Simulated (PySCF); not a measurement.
## Electronic structure of C4H8O2 (ethoxyacetaldehyde) in real space

Input file:

```
{"job": {"kind": "uv", "xc": "PBE0", "basis": "def2-SVPD", "dynamic": true, "nstates": 6, "ntriplets": 0}, "charge": 0, "multiplicity": 1}
C      1.891666    -0.808010     0.741244
C      0.492165    -0.249389     0.693501
O      0.360844     0.553096    -0.454346
C     -0.909347     1.091909    -0.613563
C     -1.914201     0.086653    -1.138404
O     -3.103944     0.228502    -1.080954
H      2.091203    -1.426806    -0.145926
H      2.628884     0.007963     0.761684
H      2.030718    -1.428147     1.638743
H     -0.252534    -1.072396     0.682010
H      0.278419     0.353794     1.599676
H     -0.841203     1.895234    -1.369066
H     -1.310430     1.552584     0.311493
H     -1.438717    -0.804755    -1.631819
```

Launched as:

```sh
OMP_NUM_THREADS=1 python probes_run.py task.json out
```

Geometry: PBE0-D3(BJ)/def2-SVP.

Computed with PySCF, PBE0/def2-SVPD, SCF density, gas phase.

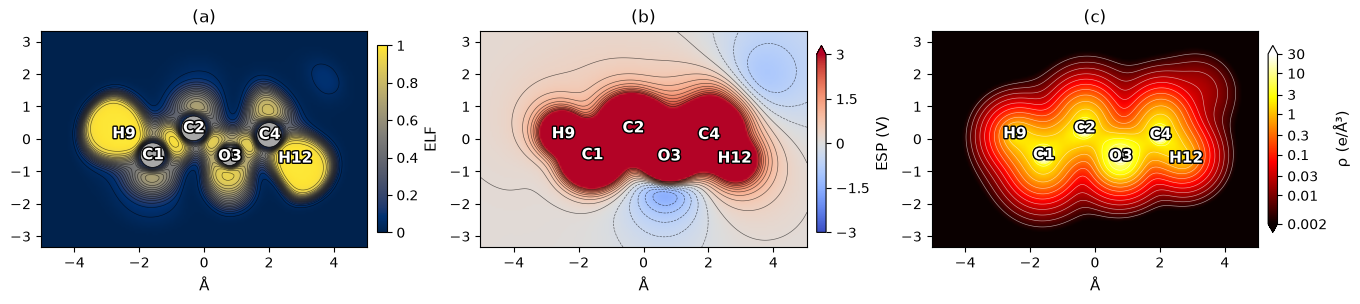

Figure 1. (a) ELF; (b) molecular electrostatic potential; (c) total electron density on the plane of atoms C1, C2 and O3. Grey discs cover the atomic cores in the ELF map.

Question: Interpret the plot.

Answer: The section cuts through C, O and H sites. C–C (1.51 Å): the density is about 1.7 e/Å³ at the midpoint; the ELF peaks at about 0.95 between the atoms, as expected for localised, covalent bonding. C–H (1.10 Å): ρ at the midpoint is about 1.9 e/Å³; the ELF climbs to about 1 towards the hydrogen, as it does in any bond to H (a covalent bond by its length). C–O (1.39 Å): ρ is about 2.2 e/Å³ halfway, with its minimum of 1.8 e/Å³ about 0.5 Å from C; the ELF peaks at about 0.90 between the atoms, as expected for a shared but strongly polarised pair. The ELF also peaks beside O3, away from the bonds: lone-pair regions. In this plane, outside the dense part of the molecule, the potential is most negative (−1.5 V) near O3.

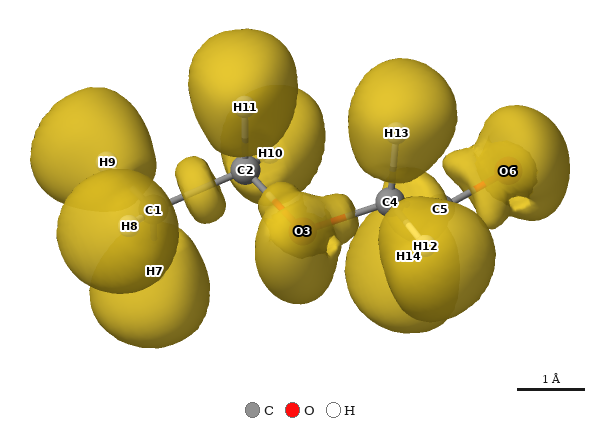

Figure 2. Isosurface of the ELF at 0.75 (yellow), seen from one side. Only the valence region is drawn (cores and ρ < 0.01 e/Å³ removed).

Question: Describe the localisation domains.

Answer: The surface consists of two regions between bonded C–C atoms (shared pairs), eight regions around hydrogen nuclei and two regions on O in which the atom's valence shell and bonds are merged. Profiles from the grid: C–O (1.20 Å): the ELF peaks at about 0.90 between the atoms (a multiple bond).

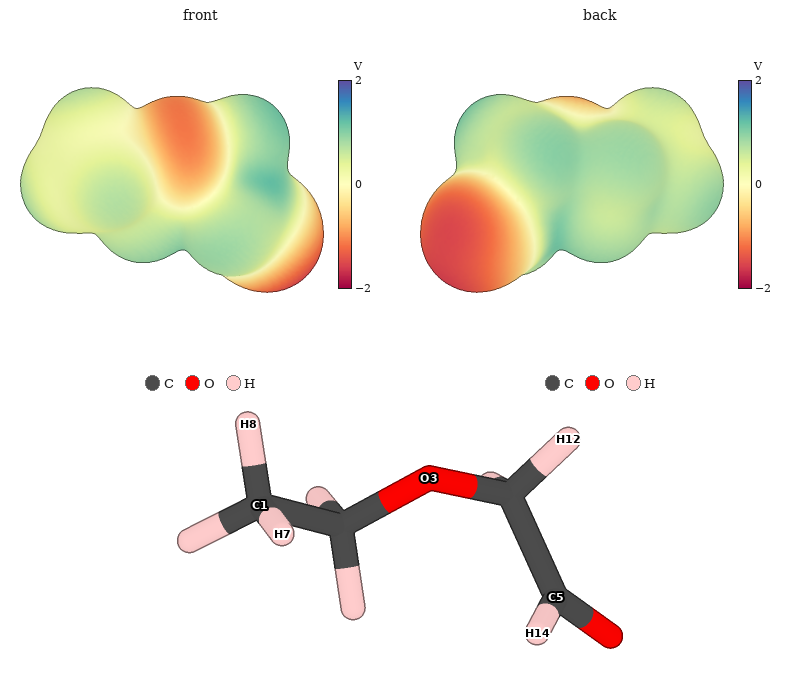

Figure 3. The electrostatic potential painted on the density surface at 0.002 e/bohr³, seen from the front and from behind; the colour scale runs from red (negative) to blue (positive). The bare structure is drawn below in the same view.

Question: Which sites attract a positive test charge, and which a negative one?

Answer: A positive charge is drawn to the negative regions and a negative charge to the positive ones. The most negative region (about −1.6 V) lies over O6, the most positive (about +1.1 V) over C5 and H12. O6 is a likely acceptor of a hydrogen bond.

Time and hardware: the TDDFT PBE0/def2-SVPD run behind this (14 atoms in its input) took 26 s of wall time on one thread of Intel Xeon at 2.6 GHz, with a peak memory of 0.78 GiB. The host was shared, so the time is rough.
